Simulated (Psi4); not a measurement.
## TiNH2Cl2: single-point calculation

TiNH2Cl2, multiplicity 2, computed with HF/def2-SVP, UHF (Psi4 1.11).

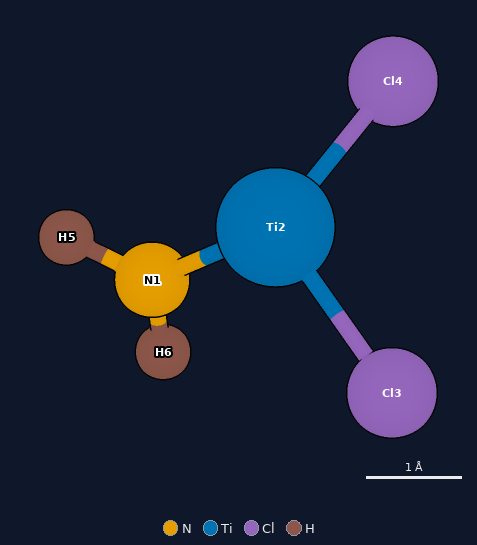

Figure 1. The input geometry (ball-and-stick view, seen at a tilt; atoms are numbered from 1 in the order of the input). Sticks mark near contacts. Bond lengths as drawn: Cl–Ti 2.18 to 2.19 Å, H–N 1.01 Å and N–Ti 1.84 Å.

## Results in brief

```tsv
quantity	value
outcome	converged
total energy	−1822.750980 hartree
basis functions	91
⟨S²⟩	0.757
dipole moment	4.94 D
hardware	1 thread of Intel Xeon @ 2.50GHz (Skylake/Cascade Lake), 189 GiB of memory available, shared host
wall time	8.4 s
peak memory	0.24 GiB
```

## The input (job.py)
```python
import psi4

psi4.set_memory('1600 MB')
psi4.set_num_threads(1)
psi4.core.set_output_file('output.dat', False)

with open('cl2h2nti.xyz') as f:
    atoms = ''.join(f.readlines()[2:])
molecule = psi4.geometry('0 2\n' + atoms + 'symmetry c1')

options = {'basis': 'def2-SVP', 'reference': 'uhf'}
psi4.set_options(options)

e = psi4.energy("scf", molecule=molecule)
print(f'scf energy: {e:.10f} Eh')
```

## File cl2h2nti.xyz
```
6
Cl2H2NTi
N     -0.676400     0.479600     0.813100
Ti     0.416000    -0.273300    -0.459100
Cl     1.922500    -1.442100     0.599700
Cl    -0.771400    -1.594700    -1.742800
H     -1.200200     1.334700     0.679200
H     -0.861700     0.068900     1.718900
```

Command:
```bash
python job.py
```

## Output
```
=> Loading Basis Set <=

    Name: DEF2-SVP
    Role: ORBITAL
    Keyword: BASIS

         ---------------------------------------------------------
                                   SCF
                              UHF Reference
                        1 Threads,   1525 MiB Core
         ---------------------------------------------------------

  ==> Geometry <==

    Molecular point group: c1
    Full point group: C1

    Geometry (in Angstrom), charge = 0, multiplicity = 2:

       Center              X                  Y                   Z               Mass
    ------------   -----------------  -----------------  -----------------  -----------------
         N           -1.039713579550     1.309797891877     1.172931650547    14.003074004430
         TI           0.052686420450     0.556897891877    -0.099268349453    47.947941980000
         CL           1.559186420450    -0.611902108123     0.959531650547    34.968852682000
         CL          -1.134713579550    -0.764502108123    -1.382968349453    34.968852682000
         H           -1.563513579550     2.164897891877     1.039031650547     1.007825032230
         H           -1.225013579550     0.899097891877     2.078731650547     1.007825032230

  Running in c1 symmetry.

  Rotational constants: A =      0.13188  B =      0.07044  C =      0.05019 [cm^-1]
  Rotational constants: A =   3953.71669  B =   2111.77509  C =   1504.69053 [MHz]
  Nuclear repulsion =  333.040015345904862

  Charge       = 0
  Multiplicity = 2
  Electrons    = 65
  Nalpha       = 33
  Nbeta        = 32

  ==> Algorithm <==

  SCF Algorithm Type is DF.
  DIIS enabled.
  MOM disabled.
  Fractional occupation disabled.
  Guess Type is SAD.
  Energy threshold   = 1.00e-06
  Density threshold  = 1.00e-06
  Integral threshold = 1.00e-12

  ==> Primary Basis <==

  Basis Set: DEF2-SVP
    Blend: DEF2-SVP
    Number of shells: 39
    Number of basis functions: 91
    Number of Cartesian functions: 99
    Spherical Harmonics?: true
    Max angular momentum: 3

   => Loading Basis Set <=

    Name: (DEF2-SVP AUX)
    Role: JKFIT
    Keyword: DF_BASIS_SCF

  ==> Integral Setup <==

  DFHelper Memory: AOs need 0.043 GiB; user supplied 1.118 GiB.
  SCF_SUBTYPE=INCORE selected. In-core MEM_DF algorithm will be used.
  Using in-core AOs.

  ==> MemDFJK: Density-Fitted J/K Matrices <==

    J tasked:                   Yes
    K tasked:                   Yes
    wK tasked:                   No
    Memory [MiB]:              1144
    Algorithm:                 Core
    Schwarz Cutoff:           1E-12
    Mask sparsity (%):       3.6711
    Fitting Condition:        1E-10

   => Auxiliary Basis Set <=

  Basis Set: (DEF2-SVP AUX)
    Blend: DEF2-UNIVERSAL-JKFIT
    Number of shells: 171
    Number of basis functions: 633
    Number of Cartesian functions: 820
    Spherical Harmonics?: true
    Max angular momentum: 6

  Minimum eigenvalue in the overlap matrix is 1.4006395733E-02.
  Reciprocal condition number of the overlap matrix is 3.0563949538E-03.
    Using symmetric orthogonalization.

  ==> Pre-Iterations <==

  SCF Guess: Superposition of Atomic Densities via on-the-fly atomic UHF (no occupation information).

   -------------------------
    Irrep   Nso     Nmo
   -------------------------
     A         91      91
   -------------------------
    Total      91      91
   -------------------------

  ==> Iterations <==

                           Total Energy        Delta E     RMS |[F,P]|

   @DF-UHF iter SAD: -1821.36996932830425   -1.82137e+03   0.00000e+00
   @DF-UHF iter   1: -1822.36085931275579   -9.90890e-01   7.82876e-03 DIIS/ADIIS
   @DF-UHF iter   2: -1822.09902476852699    2.61835e-01   1.27030e-02 DIIS/ADIIS
   @DF-UHF iter   3: -1822.72358082700498   -6.24556e-01   1.09510e-03 DIIS/ADIIS
   @DF-UHF iter   4: -1822.74057344416178   -1.69926e-02   6.18516e-04 DIIS/ADIIS
   @DF-UHF iter   5: -1822.74739533421143   -6.82189e-03   3.31331e-04 DIIS/ADIIS
   @DF-UHF iter   6: -1822.75006325941877   -2.66793e-03   1.57940e-04 DIIS/ADIIS
   @DF-UHF iter   7: -1822.75070001774384   -6.36758e-04   6.22630e-05 DIIS
   @DF-UHF iter   8: -1822.75080341107696   -1.03393e-04   3.63185e-05 DIIS
   @DF-UHF iter   9: -1822.75084460848120   -4.11974e-05   2.91082e-05 DIIS
   @DF-UHF iter  10: -1822.75089289377070   -4.82853e-05   2.05928e-05 DIIS
   @DF-UHF iter  11: -1822.75093174441258   -3.88506e-05   1.21532e-05 DIIS
   @DF-UHF iter  12: -1822.75094151943813   -9.77503e-06   9.82161e-06 DIIS
   @DF-UHF iter  13: -1822.75094645772901   -4.93829e-06   8.94575e-06 DIIS
   @DF-UHF iter  14: -1822.75095436181687   -7.90409e-06   7.80337e-06 DIIS
   @DF-UHF iter  15: -1822.75096460744953   -1.02456e-05   6.27968e-06 DIIS
   @DF-UHF iter  16: -1822.75097363134182   -9.02389e-06   4.55318e-06 DIIS
   @DF-UHF iter  17: -1822.75097746144161   -3.83010e-06   3.39191e-06 DIIS
   @DF-UHF iter  18: -1822.75097941737090   -1.95593e-06   2.02373e-06 DIIS
   @DF-UHF iter  19: -1822.75097995104920   -5.33678e-07   1.29637e-06 DIIS
   @DF-UHF iter  20: -1822.75098007434030   -1.23291e-07   1.03934e-06 DIIS
   @DF-UHF iter  21: -1822.75098013537013   -6.10298e-08   9.24043e-07 DIIS
  Energy and wave function converged.

  ==> Post-Iterations <==

   @Spin Contamination Metric:   7.265583466E-03
   @S^2 Expected:                7.500000000E-01
   @S^2 Observed:                7.572655835E-01
   @S   Expected:                5.000000000E-01
   @S   Observed:                5.000000000E-01

    Orbital Energies [Eh]
    ---------------------

    Alpha Occupied:

       1A   -183.401072     2A   -104.750857     3A   -104.749511
       4A    -21.576066     5A    -17.951592     6A    -17.949916
       7A    -17.948772     8A    -15.539074     9A    -10.516298
      10A    -10.514702    11A     -7.989980    12A     -7.988732
      13A     -7.988518    14A     -7.988400    15A     -7.987000
      16A     -7.986917    17A     -3.009211    18A     -1.961125
      19A     -1.936371    20A     -1.923133    21A     -1.093791
      22A     -1.043331    23A     -1.035471    24A     -0.660292
      25A     -0.562448    26A     -0.520826    27A     -0.480315
      28A     -0.477102    29A     -0.458040    30A     -0.454584
      31A     -0.434115    32A     -0.424462    33A     -0.395913

    Alpha Virtual:

      34A      0.029281    35A      0.097307    36A      0.098458
      37A      0.106733    38A      0.118190    39A      0.143812
      40A      0.204661    41A      0.256008    42A      0.332918
      43A      0.335402    44A      0.383172    45A      0.668552
      46A      0.717893    47A      0.758246    48A      0.777476
      49A      0.804346    50A      0.858741    51A      0.872877
      52A      0.894913    53A      0.919937    54A      1.009234
      55A      1.019548    56A      1.035256    57A      1.048417
      58A      1.050912    59A      1.064517    60A      1.069817
      61A      1.080724    62A      1.109975    63A      1.126717
      64A      1.144982    65A      1.185119    66A      1.197928
      67A      1.216860    68A      1.238823    69A      1.266675
      70A      1.322361    71A      1.404283    72A      1.473969
      73A      1.541019    74A      1.574826    75A      1.693275
      76A      1.740442    77A      1.756529    78A      1.786887
      79A      1.808839    80A      1.936664    81A      1.975022
      82A      2.048645    83A      2.087118    84A      2.131135
      85A      2.464827    86A      2.507135    87A      2.916429
      88A      2.944367    89A      3.150846    90A      3.481897
      91A      3.707888

    Beta Occupied:

       1A   -183.400684     2A   -104.751137     3A   -104.749936
       4A    -21.558242     5A    -17.941735     6A    -17.934623
       7A    -17.920632     8A    -15.541789     9A    -10.516597
      10A    -10.515150    11A     -7.990943    12A     -7.989484
      13A     -7.988949    14A     -7.988735    15A     -7.987573
      16A     -7.987408    17A     -2.943255    18A     -1.886790
      19A     -1.867827    20A     -1.824052    21A     -1.098969
      22A     -1.044870    23A     -1.037626    24A     -0.658303
      25A     -0.552456    26A     -0.491429    27A     -0.479514
      28A     -0.462647    29A     -0.456966    30A     -0.449200
      31A     -0.435145    32A     -0.406353

    Beta Virtual:

      33A      0.025101    34A      0.114606    35A      0.116000
      36A      0.125987    37A      0.135902    38A      0.149091
      39A      0.189878    40A      0.207139    41A      0.256628
      42A      0.343821    43A      0.350061    44A      0.396680
      45A      0.720533    46A      0.759796    47A      0.772676
      48A      0.785051    49A      0.807791    50A      0.865341
      51A      0.880015    52A      0.899604    53A      0.927330
      54A      1.009959    55A      1.020792    56A      1.032750
      57A      1.049187    58A      1.050399    59A      1.063028
      60A      1.068867    61A      1.082113    62A      1.111493
      63A      1.128139    64A      1.146844    65A      1.187138
      66A      1.199444    67A      1.220063    68A      1.243227
      69A      1.269409    70A      1.329494    71A      1.407539
      72A      1.476404    73A      1.541924    74A      1.580735
      75A      1.702772    76A      1.753923    77A      1.789291
      78A      1.811763    79A      1.848892    80A      1.946230
      81A      1.983292    82A      2.068960    83A      2.096631
      84A      2.138371    85A      2.462049    86A      2.508383
      87A      2.913275    88A      2.941150    89A      3.149719
      90A      3.479955    91A      3.706688

    Final Occupation by Irrep:
              A
    DOCC [    32 ]
    SOCC [     1 ]
    NA   [    33 ]
    NB   [    32 ]

  @DF-UHF Final Energy: -1822.75098013537013

   => Energetics <=

    Nuclear Repulsion Energy =            333.0400153459048624
    One-Electron Energy =               -3173.0252316056148629
    Two-Electron Energy =                1017.2342361243397590
    Total Energy =                      -1822.7509801353701278

  UHF NO Occupations:
  HONO-2 :   31  A 1.9991549
  HONO-1 :   32  A 1.9986605
  HONO-0 :   33  A 1.0000000
  LUNO+0 :   34  A 0.0013395
  LUNO+1 :   35  A 0.0008451
  LUNO+2 :   36  A 0.0006228
  LUNO+3 :   37  A 0.0003369

Computation Completed

Properties will be evaluated at   0.000000,   0.000000,   0.000000 [a0]

Properties computed using the SCF density matrix

 Multipole Moments:

 ------------------------------------------------------------------------------------
     Multipole            Electronic (a.u.)      Nuclear  (a.u.)        Total (a.u.)
 ------------------------------------------------------------------------------------

 L = 1.  Multiply by 2.5417464519 to convert [e a0] to [Debye]
 Dipole X            :          3.2044815           -3.1962500            0.0082315
 Dipole Y            :         -0.1157080            2.0512277            1.9355198
 Dipole Z            :         -3.8581129            3.6773263           -0.1807866
 Magnitude           :                                                    1.9439620

 ------------------------------------------------------------------------------------

	total time  =          6 seconds =       0.10 minutes
```

## Standard output
```
scf energy: -1822.7509801354 Eh
```
